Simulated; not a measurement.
# TaO2 monolayer (1T): relaxing the cell for a phonon run

Wanted: the relaxed cell of TaO2 monolayer (1T).

Program: an electronic-structure code. Level of theory: DFT PBE, scalar-relativistic, plane waves, PAW. Results are calculated unless marked as measured.

## (1) Starting point

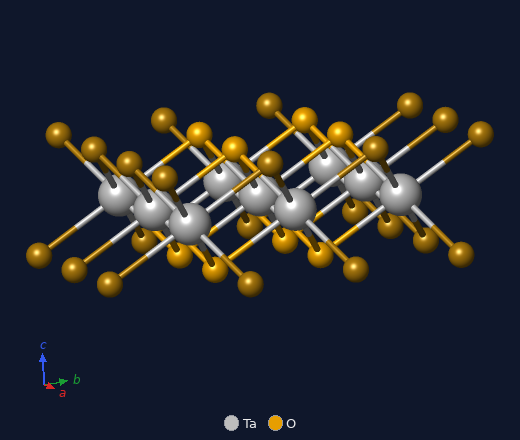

The cell as given, slightly off an axis (tantalum light grey, oxygen orange). 2×2×1 cells are drawn. Some periodic images of atoms are drawn too.

The cell holds 3 atoms: 1 Ta and 2 O. Its edges and angles: a = 2.960 Å, b = 2.960 Å, c = 20.000 Å, α = 90.0°, β = 90.0°, γ = 120.0°. Vacuum lies along c.

## (2) Probe on a coarse mesh

A quick single point on a coarse mesh tells whether the cell has a gap and how far it is from rest, which sets the k mesh and smearing that follow.

The program solves this slab on a cell height of its own, 28.3 Å, in place of the one typed.

input.yaml

```yaml
crystal:
  lattice:
    - [2.96, 0.0, 0.0]
    - [-1.48, 2.56344, 0.0]
    - [0.0, 0.0, 20.0]
  atoms:
    - { symbol: Ta, position: [0.0, 0.0, 0.5] }
    - { symbol: O, position: [0.333333, 0.666667, 0.55635] }
    - { symbol: O, position: [0.666667, 0.333333, 0.44365] }
  periodic: [true, true, false]
kpoints:
  mp_grid: { grid: [9, 9, 1] }
hamiltonian:
  xc: pbe
scf:
  occupations: { method: gaussian, width: 0.1 }
output:
  forces: true
  stress: true
  eigenvalues: true
```

The run is started by

```sh
$ dft run input.yaml --threads 8 --pin off --max-ram 14336MiB --backend cpu --events-out ev --progress --plain --runs-dir out
```

Numbers of over 12 decimals in the logs are rounded to 6 here.

The program printed:

```text
[...]
--- Band table (eV; the first three rows and the last of 12) ---
  k-point 0: bands = [... 9 lower, -9.8443, -9.1854, -9.1854, -4.8407, -4.8407, -3.3792, -2.0278, -0.4088]
  k-point 1: bands = [... 9 lower, -9.8962, -9.5390, -9.4256, -4.9613, -4.4717, -3.3583, -1.4822, -0.5518]
  k-point 2: bands = [... 9 lower, -11.1756, -9.8089, -9.2253, -5.2962, -3.6412, -3.1786, -0.9235, 0.0543]
  k-point 11: bands = [... 9 lower, -10.6962, -10.6962, -9.9585, -3.8496, -3.5007, -3.5007, 1.2451, 1.2451]
[key lines of the parts left out:]
SCF converged after 6 iterations
Free energy (F): -11068.992534 eV
Fermi energy:    -5.110067 eV
P = ½ c Tr σ = 8.3924 N/m
```

Wall time 0.54 s (8 threads of Arm Neoverse V2, shared host); peak memory 0.53 GiB.

This run has no spin polarisation although its electron count is odd.

This step gave:

- gap on the k-mesh: 0 eV
- area per atom: 2.529 Å²

The coarse mesh shows no gap.

## (3) Rough relaxation

A rough relaxation comes first, because large forces or stress need no tight tolerances yet.

The program solves this slab on a cell height of its own, 28.3 Å, in place of the one typed.

input.yaml, as its differences from that of step 2:

```diff
@@ -20 +20,6 @@
   eigenvalues: true
+relax:
+  adjacent_minimum: "off"
+  f_tol: 0.05
+  max_steps: 80
+  cell: { stress_2d_tol: 0.02 }
```

The program printed:

```text
[...]
Crystal: 3 atoms, lattice volume = 214.795 Å³
Basis set: ecut = 420 eV, 4103 PW (Γ), exchange–correlation on 40×40×384 points (8 copies of the dense FFT grid, shifted against one another)
Bands: 17, of which v1, the nominal top of the filled ones, is band 13 counted from 1 (12 counted from 0)
Symmetry: 12 space group operations
[...]
F+E_penalty+E_count = -11069.09396925 eV   max|allowed force component| = 5.723e-5 eV/Å   (the final SCF, on the basis selected at the relaxed cell)
  cell:  # Å, volume = 226.7055 Å³
    - [3.040963, 0.0, 0.0]
    - [-1.520482, 2.633551, 0.0]
    - [0.0, 0.0, 28.308]
  atoms:
    - { symbol: Ta, position: [0, 0, 0.353257] }
    - { symbol: O, position: [0.333333, 0.666667, 0.392909] }
    - { symbol: O, position: [0.666667, 0.333333, 0.313605] }
[key lines of the parts left out:]
SCF converged after 6 iterations
Free energy (F): -11069.093969 eV
Fermi energy:    -5.090302 eV
P = ½ c Tr σ = 0.0052 N/m
```

Wall time 4.9 s (8 threads); peak memory 0.58 GiB.

The steps of the relaxation:

```
step  energy less that of the first step (eV)  largest force component (eV/Å)  volume (Å³)
   1                                   0.0000                          0.8286       214.79
   2                                  -0.0884                          0.0521       227.07
   3                                  -0.0898                          0.0080       226.02
   4                                  -0.0898                          0.0005       226.01
  5*                                  -0.1012                          0.0012       226.01
   6                                  -0.1010                          0.0003       226.64
   7                                  -0.1010                          0.0002       226.71
  8*                                  -0.1014                          0.0001       226.71
```

Relaxation steps marked * repeat the geometry before them on a plane-wave basis chosen anew for their cell, so energy and pressure can jump there.

The run keeps the 12 symmetry operations that it works with, so distortions that break them were not tested.

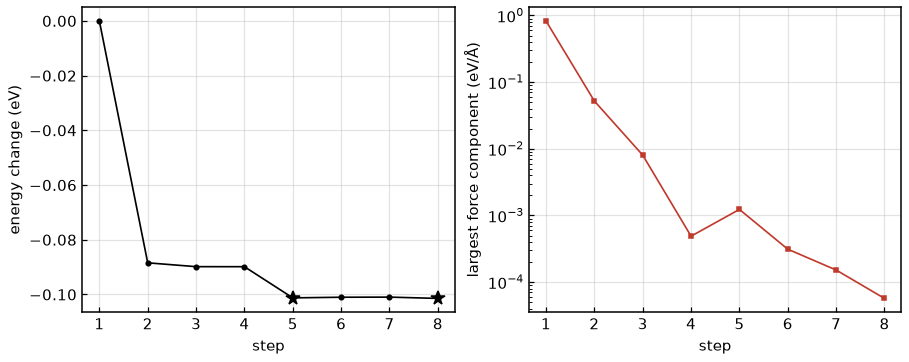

Energy and largest force along the relaxation. Stars mark steps on a basis chosen anew.

```
cell as run  before  after  change
      a (Å)   2.960  3.041  +2.7 %
      b (Å)   2.960  3.041  +2.7 %
```

The relaxed structure:

```xyz
3
Lattice="3.0410 0.0000 0.0000 -1.5205 2.6336 0.0000 0.0000 0.0000 28.3080" Properties=species:S:1:pos:R:3
Ta    0.0000    0.0000   10.0000
O     0.0000    1.7557   11.1225
O     1.5205    0.8779    8.8775
```

Numbers from this step:

```
area per atom : 2.67 Å²
```

The relaxation ends with a largest force component of 5.7e-5 eV/Å.

## (4) Relaxation

Harmonic phonons are second derivatives at a point where the forces vanish, and they are wanted at zero stress, so atoms and cell are relaxed first.

input.yaml

```yaml
crystal:
  lattice:
    - [3.0409631738, 0.0, 0.0]
    - [-1.5204815869, 2.6335513605, 0.0]
    - [0.0, 0.0, 28.308]
  atoms:
    - { symbol: Ta, position: [0.0, 0.0, 0.3532570298] }
    - { symbol: O, position: [0.3333333333, 0.6666666667, 0.3929092837] }
    - { symbol: O, position: [0.6666666667, 0.3333333333, 0.3136047759] }
  periodic: [true, true, false]
kpoints:
  mp_grid: { grid: [15, 15, 1] }
hamiltonian:
  xc: pbe
scf:
  occupations: { method: gaussian, width: 0.1 }
output:
  forces: true
  stress: true
  eigenvalues: true
  write_density: true
  write_potential: true
  elf: true
  volumetric_format: npy
relax:
  adjacent_minimum: "off"
  f_tol: 0.005
  max_steps: 80
  cell: { stress_2d_tol: 0.02 }
```

The program printed:

```text
[...]
Crystal: 3 atoms, lattice volume = 226.706 Å³
Basis set: ecut = 420 eV, 4403 PW (Γ), exchange–correlation on 48×48×384 points (8 copies of the dense FFT grid, shifted against one another)
Bands: 17, of which v1, the nominal top of the filled ones, is band 13 counted from 1 (12 counted from 0)
[... 1 set-up line as in the run before ...]
[...]
k-points: 27 of 225
[...]
SCF iter   1: F=—  HF=-11069.089884 eV  |F-HF|=—  |Δ(HF+E_count)|=         —  Δρ=2.94e-3  dr2=1.35e-2  ethr=1.77e-3  ⟨swp⟩=12.0  Hψ=4038  notcnv=0
[...]
SCF iter   6: F=-11069.090669 eV  HF=-11069.090669 eV  |F-HF|=1.18e-7  |Δ(HF+E_count)|=   4.98e-7  Δρ=1.94e-6  dr2=6.27e-9  ethr=4.00e-10  ⟨swp⟩=23.9  Hψ=5797  notcnv=0
SCF 1 converged in 6 iterations: F = -11069.090669 eV  dr2 = 6.27e-9
[...]
relax step   1: F+E_penalty+E_count = -11069.09066892 eV  Δ(F+E_penalty+E_count) = +0.000e0 eV  max|allowed force component| = 1.394e-2 eV/Å  Δτ_max = 0.0000 Å  P = +0.044 N/m  Ω = 226.706 Å³  fix = [c, alpha, beta]  reactions: c +0.000 N/m  (6 SCF iters, dr2 threshold 1.00e-7 eV, accepted)
Crystal: 3 atoms, lattice volume = 226.970 Å³
[...]
SCF iter   5: F=-11069.090513 eV  HF=-11069.090513 eV  |F-HF|=6.37e-9  |Δ(HF+E_count)|=   1.95e-7  Δρ=7.17e-7  dr2=1.06e-9  ethr=4.86e-11  ⟨swp⟩=19.3  Hψ=4986  notcnv=0
SCF 2 converged in 5 iterations: F = -11069.090513 eV  dr2 = 1.06e-9
relax step   2: F+E_penalty+E_count = -11069.09051263 eV  Δ(F+E_penalty+E_count) = +1.563e-4 eV  max|allowed force component| = 4.826e-3 eV/Å  Δτ_max = 0.0019 Å  P = -0.004 N/m  Ω = 226.970 Å³  energy of the carried Pulay correction = -1.854e-4 eV  fix = [c, alpha, beta]  reactions: c -0.000 N/m  (5 SCF iters, dr2 threshold 1.21e-8 eV, accepted)
[...]
SCF iter   1: F=—  HF=-11069.090554 eV  |F-HF|=—  |Δ(HF+E_count)|=         —  Δρ=5.80e-6  dr2=8.10e-9  ethr=1.78e-7  ⟨swp⟩=6.7  Hψ=6401  notcnv=0
eigensolver tolerance schedule: the retry pair's looser diagonalisation over-reported the residual by 5479.97 of it (diagonalisation noise at 0.46 of the residual, at the tolerance the schedule requests for it); recorded, not acted on — ethr = c·dr2/N_el stays at c = 1.0e-1
[...]
SCF iter   2: F=—  HF=-11069.090684 eV  |F-HF|=—  |Δ(HF+E_count)|=   1.30e-4  Δρ=1.44e-6  dr2=3.80e-9  ethr=3.24e-11  ⟨swp⟩=6.1  Hψ=1780  notcnv=0
[...]
SCF iter   5: F=-11069.090684 eV  HF=-11069.090684 eV  |F-HF|=3.27e-11  |Δ(HF+E_count)|=  3.04e-10  Δρ=2.45e-8  dr2=1.14e-12  ethr=1.00e-12  ⟨swp⟩=16.4  Hψ=3575  notcnv=0
SCF 3 converged in 5 iterations: F = -11069.090684 eV  dr2 = 1.14e-12
relax step   3: F+E_penalty+E_count = -11069.09068443 eV  Δ(F+E_penalty+E_count) = -1.718e-4 eV  max|allowed force component| = 4.880e-3 eV/Å  Δτ_max = 0.0000 Å  P = +0.001 N/m  Ω = 226.970 Å³  fix = [c, alpha, beta]  reactions: c +0.000 N/m  stress off target by 5.76e-4 N/m on what of the cell is left free  SCF on the basis re-selected at this cell (its energy is not comparable with the rows above)  (5 SCF iters)
[...]
SCF converged after 5 iterations
Free energy (F): -11069.090684 eV
[...]
Internal energy: -11069.080968 eV  (E = F + TS)
E sigma→0 (E₀):  -11069.085826 eV
Entropy (-TS):   -0.009717 eV (-3.239 meV/atom)
Fermi energy:    -5.078686 eV
[...]
--- Forces (eV/Å), atoms counted from 1 ---
  atom   1  Ta     0.00000000     0.00000000     0.00000000
  atom   2  O     -0.00000000    -0.00000000     0.00488014
  atom   3  O      0.00000000     0.00000000    -0.00488014
  max |Σ_I F_I| component: 1.85e-17 eV/Å
--- 2D stress c σ (N/m, compression-positive) ---
        0.000576       0.000000      -0.000000
        0.000000       0.000576      -0.000000
       -0.000000      -0.000000       0.000000
  P = ½ c Tr σ = 0.0006 N/m
--- Band table (eV; the first three rows and the last of 27) ---
  k-point 0: bands = [... 9 lower, -9.6297, -9.1422, -9.1422, -4.9311, -4.9311, -3.4405, -2.3287, -0.4674]
  k-point 1: bands = [... 9 lower, -9.5425, -9.3828, -9.2302, -4.9546, -4.8022, -3.4251, -2.1349, -0.5920]
  k-point 2: bands = [... 9 lower, -10.0241, -9.4432, -9.3037, -5.0448, -4.4632, -3.3885, -1.6425, -0.8087]
  k-point 26: bands = [... 9 lower, -10.4900, -10.4900, -9.8686, -4.1460, -3.6133, -3.6133, 0.6080, 0.6080]
--- Relaxed structure (2 steps of the walk, 2 accepted, 1 SCFs on fresh bases) ---
[...]
cell:  # Å, volume = 226.9697 Å³
    - [3.042735, 0.0, 0]
    - [-1.521367, 2.635085, 0]
    - [0, 0, 28.308]
  atoms:
    - { symbol: Ta, position: [0, 0, 0.3532570298] }
    - { symbol: O, position: [0.333333, 0.666667, 0.392841] }
    - { symbol: O, position: [0.666667, 0.333333, 0.313674] }
```

Run time: 3.3 s. Hardware: 8 threads; peak memory 0.66 GiB; 22 s of CPU time.

Little changed from the start: no atom moved by 0.005 Å and no cell edge by 0.1 %.

Numbers from this step:

- area per atom: 2.673 Å²

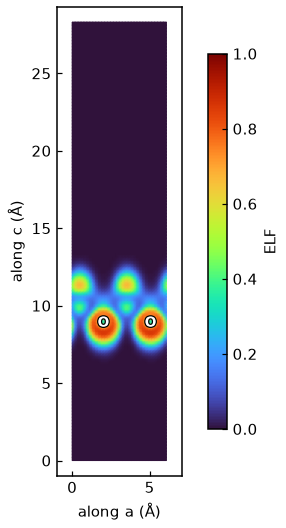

ELF in the ac plane at fractional y = 0.333, with atoms of O within 0.2 Å of it. It is the smooth field of the valence electrons, not physical close to the nuclei.

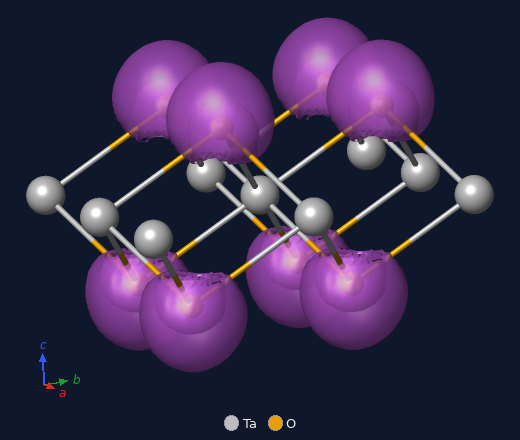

Surface of ELF = 0.79. 2×2×1 cells are drawn.

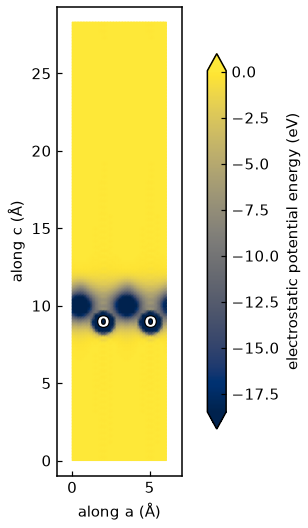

Electrostatic potential energy in the ac plane at fractional y = 0.333, with atoms of O within 0.2 Å of it. With pseudopotentials it is smooth inside the atoms' cores, unlike the true potential.

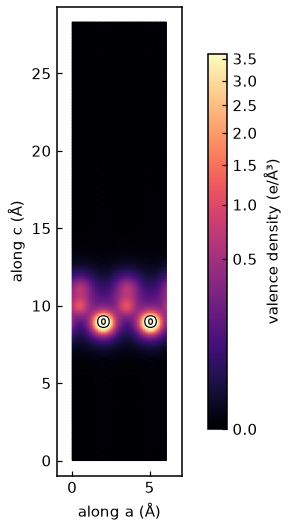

Valence density in the ac plane at fractional y = 0.333, with atoms of O within 0.2 Å of it. It is the smooth field of the valence electrons, not physical close to the nuclei. The colour scale is stretched toward low values.

## (5) Relaxing to small forces for the phonons

Phonons need a cell at rest on their own settings, so the relaxation is repeated with tight tolerances on forces and stress, using the mesh and the filling of the phonon run that follows.

input.yaml, the sections that differ from step 4:

```yaml
crystal:
  lattice:
    - [3.0427345195, 0.0, 0.0]
    - [-1.5213672598, 2.6350853909, 0.0]
    - [0.0, 0.0, 28.308]
  atoms:
    - { symbol: Ta, position: [0.0, 0.0, 0.3532570298] }
    - { symbol: O, position: [0.3333333333, 0.6666666667, 0.3928405199] }
    - { symbol: O, position: [0.6666666667, 0.3333333333, 0.3136735397] }
  periodic: [true, true, false]
kpoints:
  mp_grid: { grid: [18, 18, 1] }
scf:
  occupations: { method: methfessel_paxton, width: 0.15 }
relax:
  adjacent_minimum: "off"
  f_tol: 0.001
  max_steps: 60
  cell: { stress_2d_tol: 0.002 }
# hamiltonian, output: as in step 4
```

The program printed:

```text
[...]
Crystal: 3 atoms, lattice volume = 226.970 Å³
Basis set: ecut = 420 eV, 4403 PW (Γ), exchange–correlation on 48×48×384 points (8 copies of the dense FFT grid, shifted against one another)
Bands: 17, of which v1, the nominal top of the filled ones, is band 13 counted from 1 (12 counted from 0)
[... 1 set-up line as in the run before ...]
[...]
k-points: 37 of 324
[...]
--- Relaxed structure (2 steps of the walk, 2 accepted, 1 SCFs on fresh bases) ---
[...]
cell:  # Å, volume = 226.9986 Å³
    - [3.042928, 2.886939255071049e-11, 0]
    - [-1.521464, 2.635253, 0]
    - [0, 0, 28.308]
  atoms:
    - { symbol: Ta, position: [0, 0, 0.3532570298] }
    - { symbol: O, position: [0.333333, 0.666667, 0.392837] }
    - { symbol: O, position: [0.666667, 0.333333, 0.313677] }
[key lines of the parts left out:]
SCF converged after 7 iterations
Free energy (F): -11069.083375 eV
Fermi energy:    -5.067216 eV
P = ½ c Tr σ = 0.0007 N/m
```

It took 4.3 s on 8 threads; peak memory 0.69 GiB.

Little changed from the start: no atom moved by 0.005 Å and no cell edge by 0.1 %.

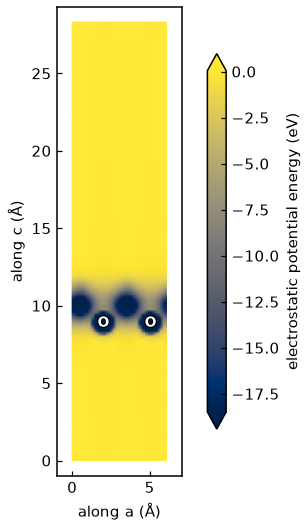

Electrostatic potential energy in the ac plane at fractional y = 0.333, with atoms of O within 0.2 Å of it. With pseudopotentials it is smooth inside the atoms' cores, unlike the true potential.

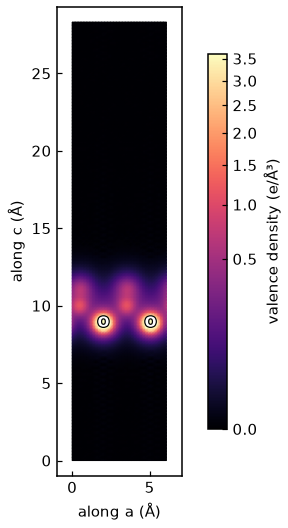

Valence density in the ac plane at fractional y = 0.333, with atoms of O within 0.2 Å of it. It is the smooth field of the valence electrons, not physical close to the nuclei. The colour scale is stretched toward low values.

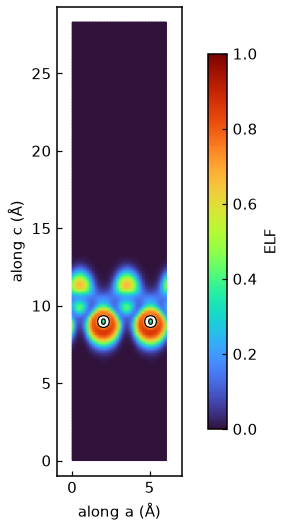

ELF in the ac plane at fractional y = 0.333, with atoms of O within 0.2 Å of it. It is the smooth field of the valence electrons, not physical close to the nuclei.

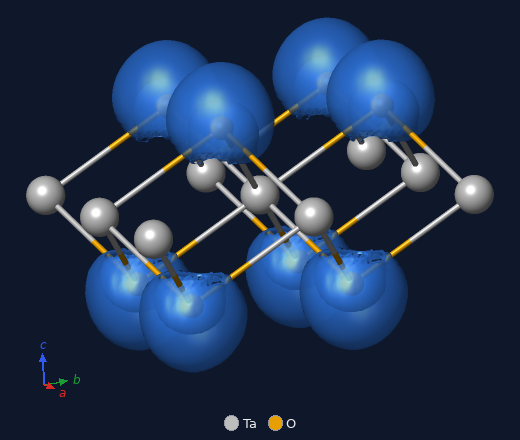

Surface of ELF = 0.79. 2×2×1 cells are drawn.

The largest force component left is 0.28 meV/Å, within the tolerances set.

## (6) Outcome

```
space group after relaxation (within 0.01 Å) : P-3m1
lattice constant a                           : 3.043 Å
lattice constant b                           : 3.043 Å
area per atom                                : 2.67 Å²
```

What this shows: The largest force component left is 0.28 meV/Å, within the tolerances set. The relaxation keeps the symmetry of its start, so it says nothing on stability against lower symmetry. The runs are without spin polarisation, although the cell has an odd electron count. Spin-orbit coupling is left out, which can matter for the heavy elements here. The starting cell was built on a prototype and not taken from a measurement.

[Logs are printed without paths, hosts, clocks, repeated set-up lines and the standing remarks that a program may print on its own settings, such as how far it seeks lower states.]

[Hosts, paths, dates, database ids (printed as entryN), source tags and the programs' standing remarks are cut or masked in the printed files.]
